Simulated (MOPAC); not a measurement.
**C3H5NO (3-hydroxypropionitrile) at PM6-D3**

Aim: the adiabatic ionisation energy of C3H5NO (3-hydroxypropionitrile) at PM6-D3, from 2 runs. 

Program for the calculation: MOPAC 23.2.5.

7 further runs of the same task are left out: 1 that didn't finish, 6 set aside as unsound or not needed.

### 1 The system as given

The species is C3H5NO (10 atoms), meant as a singlet with charge 0. SMILES: `N#CCCO`. All atoms were displaced at random from a relaxed shape. The run starts from this shape.

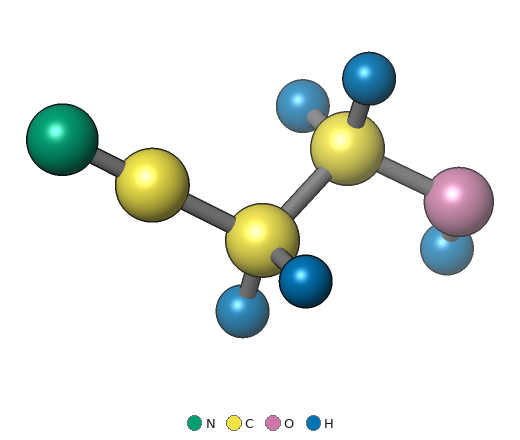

The structure, seen from a chosen angle (nitrogen teal, carbon yellow, oxygen pink, hydrogen blue).

### 2 A structure relaxation at PM6-D3

The input, c3h5no.mop:

```
PM6-D3 CYCLES=300 PRECISE EF DISP GNORM=0.02 CHARGE=0 BONDS AUX(PRECISION=9) THREADS=1
PM6-D3 optimise

N     -0.637010    -2.750706     0.552675
C     -0.110583    -1.718620     0.423960
C      0.526908    -0.447200     0.236970
C     -0.490233     0.636339    -0.113459
O      0.129474     1.912676    -0.262324
H      1.267777    -0.529980    -0.564474
H      1.046894    -0.172654     1.152954
H     -1.024720     0.345057    -1.028132
H     -1.219595     0.741881     0.671286
H      0.602047     1.933561    -1.068238
```

Started as:

```sh
$ mopac c3h5no.mop
```

c3h5no.out:

```text
MOPAC v23.2.5
PM6-D3 CALCULATION RESULTS
[...]
 *  GNORM      - EXIT WHEN GRADIENT NORM DROPS BELOW 0.020
[...]
           Empirical Formula: C3 H5 N O  =    10 atoms
      MOLECULAR POINT GROUP   :   C1
[...]
 CYCLE:     1 TIME:   0.008 TIME LEFT:  2.00D  GRAD.:    74.932 HEAT: -22.37324
[...]
 CYCLE:    49 TIME:   0.008 TIME LEFT:  2.00D  GRAD.:     0.014 HEAT: -24.92892
[...]
     SCF FIELD WAS ACHIEVED
[...]
                              SUM =        -24.92892 KCAL/MOL = FINAL HEAT OF FORMATION
          TOTAL ENERGY            =       -905.93899 EV
          ELECTRONIC ENERGY       =      -2884.13118 EV
          CORE-CORE REPULSION     =       1978.19219 EV
          COSMO AREA              =        113.03 SQUARE ANGSTROMS
          COSMO VOLUME            =         96.38 CUBIC ANGSTROMS
          GRADIENT NORM           =          0.01403          =       0.00444 PER ATOM
          IONIZATION POTENTIAL    =         11.211187 EV
          HOMO LUMO ENERGIES (EV) =        -11.211  0.983
          NO. OF FILLED LEVELS    =         14
          MOLECULAR WEIGHT        =         71.0786         POINT GROUP:  C1
[...]
                             CARTESIAN COORDINATES
   1    N       -0.617820040    -2.764379034     0.582886507
   2    C       -0.116107412    -1.736368896     0.419877663
   3    C        0.514257359    -0.448376618     0.215118674
   4    C       -0.521432821     0.635948376    -0.138283960
   5    O        0.134609682     1.899756934    -0.236403189
   6    H        1.289389174    -0.519641619    -0.582455596
   7    H        1.071131869    -0.135365130     1.133330763
   8    H       -1.058042428     0.405849729    -1.075613569
   9    H       -1.249237103     0.794150907     0.683236954
  10    H        0.697608412     1.941995452    -1.035778054
           Empirical Formula: C3 H5 N O  =    10 atoms
[...]
              NET ATOMIC CHARGES AND DIPOLE CONTRIBUTIONS
  ATOM NO.   TYPE          CHARGE      No. of ELECS.   s-Pop       p-Pop
    1          N          -0.208600        5.2086     1.81003     3.39857
    2          C           0.079947        3.9201     1.12817     2.79188
    3          C          -0.332799        4.3328     1.08685     3.24595
    4          C           0.028519        3.9715     1.09709     2.87440
    5          O          -0.531117        6.5311     1.81851     4.71260
    6          H           0.179814        0.8202     0.82019
    7          H           0.196584        0.8034     0.80342
    8          H           0.122998        0.8770     0.87700
    9          H           0.157417        0.8426     0.84258
   10          H           0.307236        0.6928     0.69276
 DIPOLE           X         Y         Z       TOTAL
 POINT-CHG.     0.922     1.190    -1.263     1.965
 HYBRID         0.661     0.535    -0.345     0.917
 SUM            1.584     1.724    -1.607     2.840
[...]
 * JOB ENDED NORMALLY *
[...]
```

Run time: 0.16 s. Hardware: 1 thread of Arm Neoverse V2, shared host.

The path in brief:

| step | energy from the first frame kept (eV) | largest force (eV/Å) |
| --- | --- | --- |
| 0 | 0.0000 | 2.0568 |
| 2 | -0.0708 | 0.4620 |
| 4 | -0.0930 | 0.8334 |
| 6 | -0.1059 | 0.2433 |
| 8 | -0.1075 | 0.2321 |
| 10 | -0.1086 | 0.0654 |
| 12 | -0.1092 | 0.0514 |
| 14 | -0.1096 | 0.0519 |
| 16 | -0.1099 | 0.0393 |
| 18 | -0.1104 | 0.0457 |
| 20 | -0.1106 | 0.0193 |
| 22 | -0.1107 | 0.0117 |
| 24 | -0.1107 | 0.0087 |
| 26 | -0.1108 | 0.0106 |
| 28 | -0.1108 | 0.0055 |
| 30 | -0.1108 | 0.0033 |
| 32 | -0.1108 | 0.0025 |
| 34 | -0.1108 | 0.0013 |
| 36 | -0.1108 | 0.0009 |
| 38 | -0.1108 | 0.0025 |
| 40 | -0.1108 | 0.0045 |
| 42 | -0.1108 | 0.0032 |
| 44 | -0.1108 | 0.0066 |
| 46 | -0.1108 | 0.0005 |
| 48 | -0.1108 | 0.0003 |

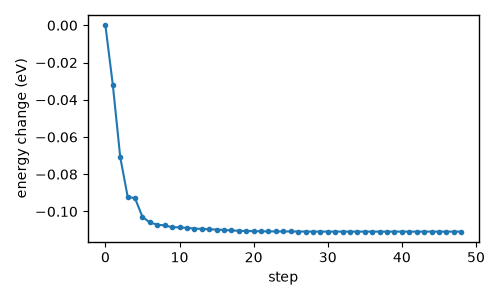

Energy along the run.

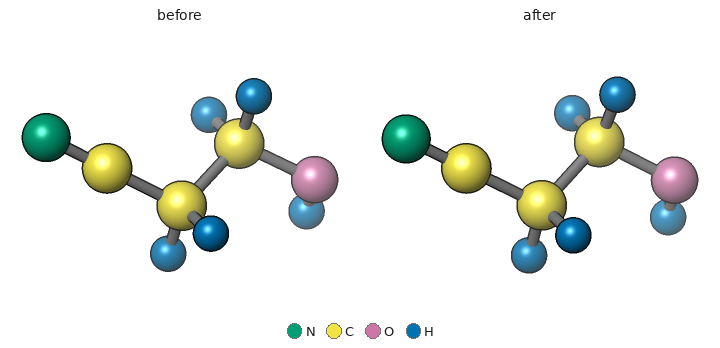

Before and after, at one scale.

After the run. Bond lengths: N1–C2 1.155 Å, C2–C3 1.449 Å, C3–C4 1.541 Å, C4–O5 1.427 Å, C3–H6 1.114 Å, C3–H7 1.119 Å, C4–H8 1.104 Å, C4–H9 1.109 Å, O5–H10 0.979 Å. Some angles: N1–C2–C3 179.9°, C2–C3–C4 111.5°, C3–C4–O5 109.3°, C2–C3–H6 110.3°, C2–C3–H7 110.5°, C4–C3–H6 110.4°, C4–C3–H7 109.0°, C3–C4–H8 112.0°, C3–C4–H9 111.8°, O5–C4–H8 110.5°.

### 3 The doublet cation: a structure relaxation at PM6-D3

The input, calc.mop:

```
PM6-D3 UHF DISP CYCLES=300 CHARGE=1 GNORM=0.05 DOUBLET AUX(PRECISION=6) T=10M THREADS=1
optimise of C3H5NO

N -0.617820 1 -2.764379 1 0.582887 1
C -0.116107 1 -1.736369 1 0.419878 1
C 0.514257 1 -0.448377 1 0.215119 1
C -0.521433 1 0.635948 1 -0.138284 1
O 0.134610 1 1.899757 1 -0.236403 1
H 1.289389 1 -0.519642 1 -0.582456 1
H 1.071132 1 -0.135365 1 1.133331 1
H -1.058042 1 0.405850 1 -1.075614 1
H -1.249237 1 0.794151 1 0.683237 1
H 0.697608 1 1.941995 1 -1.035778 1
```

Started as:

```sh
$ mopac calc.mop
```

calc.out:

```text
MOPAC v23.2.5
PM6-D3 CALCULATION RESULTS
[...]
 *  GNORM      - EXIT WHEN GRADIENT NORM DROPS BELOW 0.050
[...]
           Empirical Formula: C3 H5 N O  =    10 atoms
      MOLECULAR POINT GROUP   :   C1
[...]
 CYCLE:     1 TIME:   0.008 TIME LEFT: 10.00M  GRAD.:    67.913 HEAT:  221.6591
[...]
 CYCLE:    76 TIME:   0.008 TIME LEFT: 10.00M  GRAD.:     0.021 HEAT:  211.5663
[...]
     SCF FIELD WAS ACHIEVED
[...]
                              SUM =        211.56627 KCAL/MOL = FINAL HEAT OF FORMATION
          TOTAL ENERGY            =       -895.68679 EV
          ELECTRONIC ENERGY       =      -2872.81057 EV
          CORE-CORE REPULSION     =       1977.12378 EV
          COSMO AREA              =        113.75 SQUARE ANGSTROMS
          COSMO VOLUME            =         96.71 CUBIC ANGSTROMS
          GRADIENT NORM           =          0.02094          =       0.00662 PER ATOM
          IONIZATION POTENTIAL    =         16.872299 EV
          ALPHA SOMO LUMO (EV)    =        -16.879 -5.621
          BETA  SOMO LUMO (EV)    =        -16.872 -9.270
          NO. OF ALPHA ELECTRONS  =         14
          NO. OF BETA  ELECTRONS  =         13
          MOLECULAR WEIGHT        =         71.0786         POINT GROUP:  Cs
[...]
                             CARTESIAN COORDINATES
   1    N       -0.645864854    -2.725245986     0.620539176
   2    C       -0.120291941    -1.719636413     0.416641997
   3    C        0.562151918    -0.460572096     0.162732735
   4    C       -0.434426486     0.632901739    -0.123623399
   5    O       -0.011393165     1.900003457    -0.381900459
   6    H        1.283941938    -0.599817892    -0.692834739
   7    H        1.212035517    -0.209551897     1.049815081
   8    H       -1.236036038     0.408864787    -0.945057444
   9    H       -1.310268744     0.756966864     0.641405482
  10    H        1.036189208     1.978515093    -0.349873698
           Empirical Formula: C3 H5 N O  =    10 atoms
[...]
              NET ATOMIC CHARGES AND DIPOLE CONTRIBUTIONS
  ATOM NO.   TYPE          CHARGE      No. of ELECS.   s-Pop       p-Pop
    1          N          -0.033094        5.0331     1.80383     3.22927
    2          C          -0.020016        4.0200     1.11338     2.90664
    3          C          -0.274001        4.2740     1.07974     3.19426
    4          C          -0.137433        4.1374     1.13115     3.00629
    5          O           0.038970        5.9610     1.85445     4.10658
    6          H           0.223446        0.7766     0.77655
    7          H           0.223235        0.7768     0.77676
    8          H           0.312835        0.6872     0.68716
    9          H           0.312957        0.6870     0.68704
   10          H           0.353100        0.6469     0.64690
 DIPOLE           X         Y         Z       TOTAL
 POINT-CHG.     0.818     7.004    -1.534     7.217
 HYBRID         0.545     0.904    -0.177     1.070
 SUM            1.362     7.908    -1.712     8.205
[...]
 * JOB ENDED NORMALLY *
[...]
```

Wall time 0.26 s (1 thread of Arm Neoverse V2, shared host).

The path in brief:

| step | energy from the first frame kept (eV) | largest force (eV/Å) |
| --- | --- | --- |
| 0 | 0.0000 | 1.8594 |
| 4 | -0.0997 | 0.3637 |
| 8 | -0.1120 | 0.1938 |
| 12 | -0.1330 | 0.6016 |
| 16 | -0.2139 | 1.4335 |
| 20 | -0.3607 | 0.4897 |
| 24 | -0.4249 | 0.2359 |
| 28 | -0.4344 | 0.0979 |
| 32 | -0.4359 | 0.0623 |
| 36 | -0.4365 | 0.0495 |
| 40 | -0.4367 | 0.0170 |
| 44 | -0.4368 | 0.0052 |
| 48 | -0.4369 | 0.0099 |
| 52 | -0.4373 | 0.0373 |
| 56 | -0.4376 | 0.0065 |
| 60 | -0.4374 | 0.1082 |
| 64 | -0.4377 | 0.0022 |
| 68 | -0.4377 | 0.0164 |
| 72 | -0.4377 | 0.0069 |
| 75 | -0.4377 | 0.0004 |

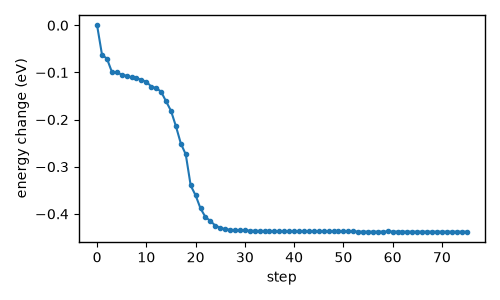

Energy along the run.

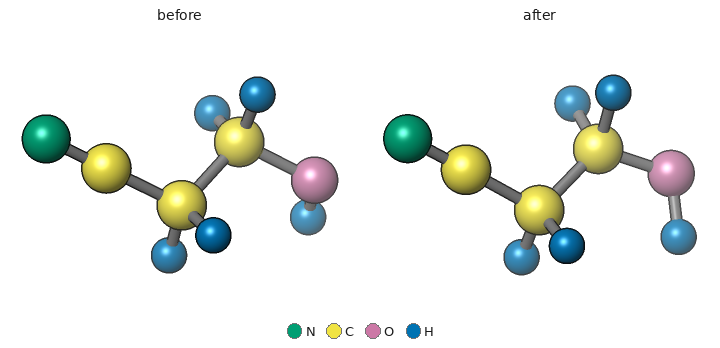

Before and after, at one scale.

After the run. Bond lengths: N1–C2 1.153 Å, C2–C3 1.454 Å, C3–C4 1.507 Å, C4–O5 1.361 Å, C3–H6 1.128 Å, C3–H7 1.128 Å, C4–H8 1.169 Å, C4–H9 1.170 Å, O5–H10 1.051 Å. Some angles: N1–C2–C3 179.1°, C2–C3–C4 110.5°, C3–C4–O5 120.4°, C2–C3–H6 109.0°, C2–C3–H7 109.0°, C4–C3–H6 111.6°, C4–C3–H7 111.7°, C3–C4–H8 116.6°, C3–C4–H9 116.6°, O5–C4–H8 105.0°.

### 4 Summary of results

Level: PM6-D3.

```
                                                               quantity           value
                                 run 1, PM6-D3: total energy at the end    -33.29264 Eh
                                           run 1, PM6-D3: dipole moment          2.84 D
                                             run 1, PM6-D3: HOMO energy       -11.21 eV
                                             run 1, PM6-D3: LUMO energy         0.98 eV
                                           run 1, PM6-D3: HOMO–LUMO gap        12.19 eV
                                       run 1, PM6-D3: dispersion energy    -6.87 kJ/mol
                                       run 1, PM6-D3: heat of formation  -24.9 kcal/mol
                                doublet cation: total energy at the end    -32.91588 Eh
                             doublet cation: HOMO energy (over α and β)       -16.87 eV
                             doublet cation: LUMO energy (over α and β)        -9.27 eV
                                      doublet cation: dispersion energy    -6.56 kJ/mol
                                      doublet cation: heat of formation  211.6 kcal/mol
                                                   doublet cation: ⟨S²⟩           0.761
adiabatic ionisation energy (to the doublet cation, no zero-point term)       10.255 eV
```

**Reading.** The adiabatic ionisation energy (to the doublet cation, no zero-point term) is 10.26 eV (989 kJ/mol). The optimisation (run 1, PM6-D3) took 48 steps and changed the energy by -0.111 eV. The optimisation (doublet cation) took 75 steps and changed the energy by -0.438 eV.
